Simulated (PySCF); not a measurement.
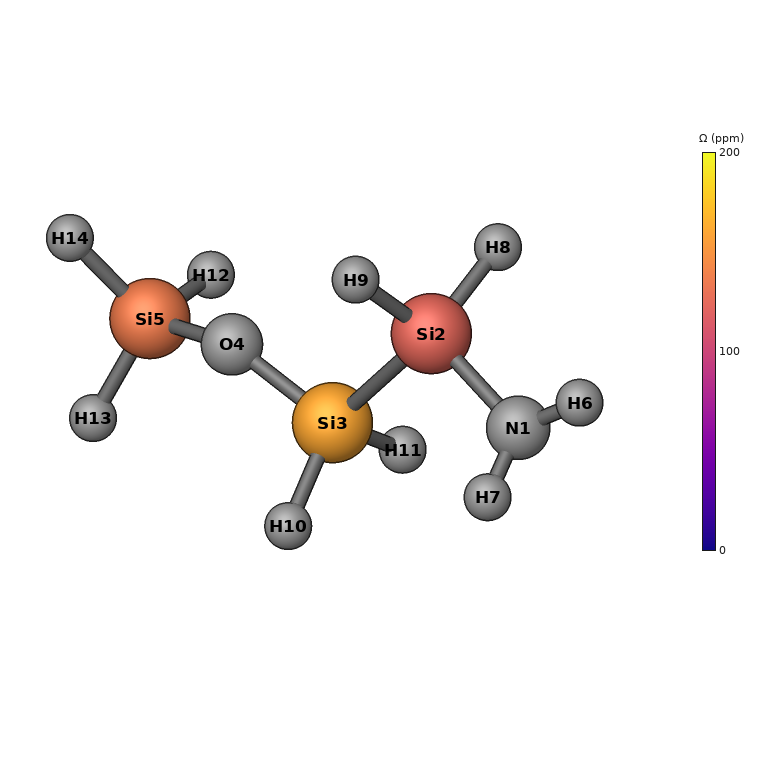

The Si atoms are coloured by the span of their shielding tensor. Computed geometry: PBE0-D3(BJ)/def2-SVP optimisation. No frequency run is at hand to confirm it as a minimum. Method: GIAO BLYP/pcSseg-1 NMR shielding, non-relativistic, gas phase (PySCF 2.14.0). Principal shieldings σ11 ≤ σ22 ≤ σ33, span Ω = σ33 − σ11, skew κ = 3(σiso − σ22)/Ω.

Which Si atom has the most anisotropic shielding?

Answer. Si3, with a span of 160 ppm.

Give the shielding tensors of the Si atoms.

```
atom    σ11    σ22    σ33   σiso      Ω     κ
 Si2  328.7  355.9  452.4  379.0  123.7  0.56
 Si3  288.9  328.0  449.3  355.4  160.4  0.51
 Si5  317.9  328.3  454.6  366.9  136.6  0.85
```

Shieldings and span in ppm.

The BLYP/pcSseg-1 NMR shielding run behind this (14 atoms in its input) took 20 s on one thread of Arm Neoverse V1, with a peak memory of 0.94 GiB. The host was shared with other jobs, which can slow a run.
